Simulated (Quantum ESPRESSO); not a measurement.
# The band structure of CF

A single layer of CF with a hexagonal cell, 3.2 Å from its lowest to its highest nuclei; a = 2.606 Å in the plane. The plot shows bands computed with PBE in Quantum ESPRESSO (a plane-wave cutoff of 1007 eV). Dots are the computed points. Zero is the top of the valence band.

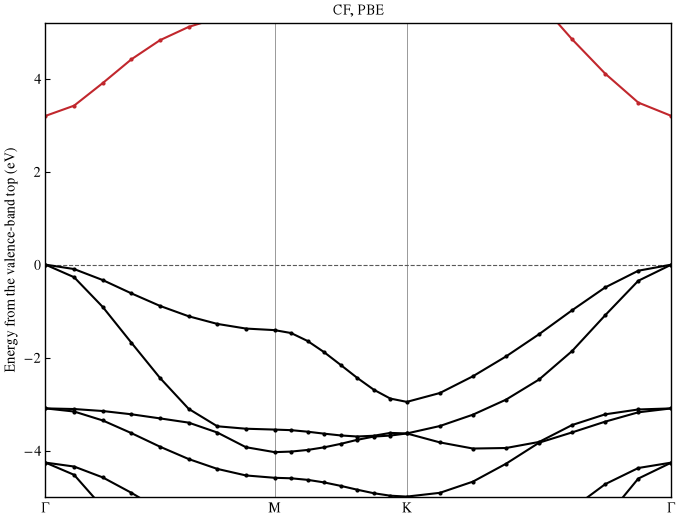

Both band edges lie at Γ on this path. The gap is 3.20 eV and direct on this path, to within 0.01 eV. Gaps from PBE tend to fall short of measured ones, often by a third or more.

```
point  highest filled (eV)  lowest empty (eV)  difference (eV)
    Γ                 0.00               3.20             3.20
    M                −1.41               5.46             6.87
    K                −2.95               8.92            11.87
```

Some of these levels lie outside the frame of the plot.

Measured cost of this study's runs, whether or not they are used above (Quantum ESPRESSO's pw.x, PBE, CF, 4 atoms, cutoff 74 Ry), all on 4 MPI ranks of Arm Neoverse V1, shared host:

| run | k-mesh | wall time |
| --- | --- | --- |
| SCF | 15×15×1 | 14 s |
| bands at fixed density | – | 4.9 s |

Each time is that of one step. Some steps read the files of earlier runs, which need not all be listed here.

[This study's Quantum ESPRESSO runs used version 7.5.]
